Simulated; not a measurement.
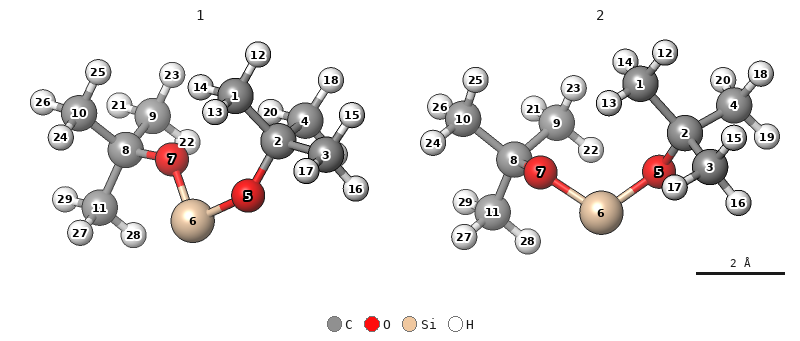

Two geometries of C$_{8}$H$_{18}$O$_{2}$Si (coarse preliminary run), drawn at one scale. One is the start of a relaxation, the other its converged end. A ball-and-stick model, seen at a tilt.

Method: RKS PBE-D4/def2-SVP. (force threshold 0.03 eV/Å; at most 200 steps)

Which of the two is the end point?

Answer. Structure 1 is the relaxed one. The start comes from a force field. Over 19 geometry steps the energy falls by 1.589 eV. The largest force component goes from 4.4 to 0.022 eV/Å. The largest move after the best rigid fit is that of H20, 1.41 Å. Largest moves by element: H 1.41 Å, O 1.34 Å, C 0.78 Å, Si 0.27 Å. Near-neighbour distances that change, for instance: C1–H13 1.008 → 1.109 Å, C2–C4 1.463 → 1.535 Å, C1–C2 1.599 → 1.535 Å, C8–C9 1.581 → 1.534 Å. Among the angles between lasting bonds that change: C2–O5–Si6 124.4° → 138.4°, H19–C4–H20 100.0° → 108.7°, O5–Si6–O7 109.6° → 101.2°. Among other motions, groups turn about C2–O5 by about 120°, Si6–O7 by about 100°, O5–Si6 by about 80°.

Cost: the run behind this (29 atoms in its input) needed 47 s of wall time on one NVIDIA H100 GPU, with 4 threads of AMD EPYC 7R13. The command was `dft run in.yaml --threads 4 --pin off --events-out ev --progress --plain --max-ram 66560MiB --backend cuda --devices 0, --max-vram 37GiB`. The host and GPU were shared, and the program was a development build.
